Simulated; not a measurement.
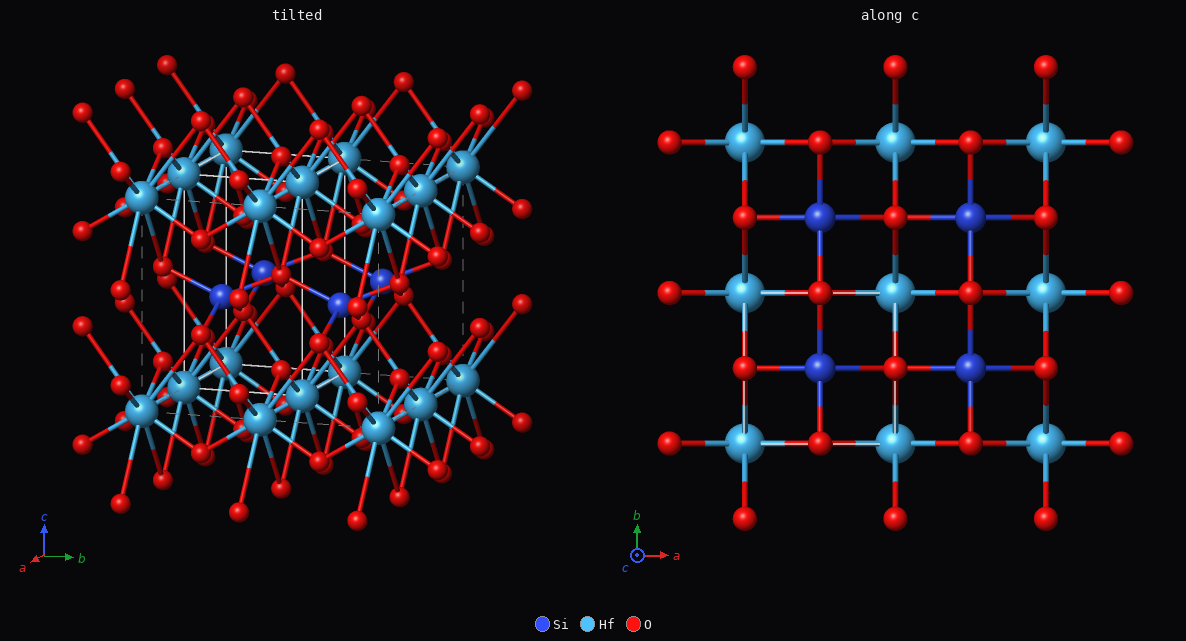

Ball-and-stick drawing of the structure, looking slightly off an axis and along the c axis. A 2×2×1 array of cells is drawn; the conventional unit cell has the solid edges. Some atoms of the next cells are drawn as well.

HfSiO4, space group P-4m2 (No. 115), a = 3.29 Å, b = 3.29 Å, c = 5.70 Å, α = 90.00°, β = 90.00°, γ = 90.00°.

The calculation used an electronic-structure code, difference of finished runs, DFT, HSE06, plane waves, PAW, with an energy cutoff of 420 eV.

> Does it come out as a metal, or with a gap?

An insulator at this level, with a gap of 4.22 eV.

The cell started as a structure type filled with these elements by a generator (whether the compound takes this form wasn't checked). Earlier steps of the study may have refined or changed the cell and positions. It was the input of a calculation with the program.
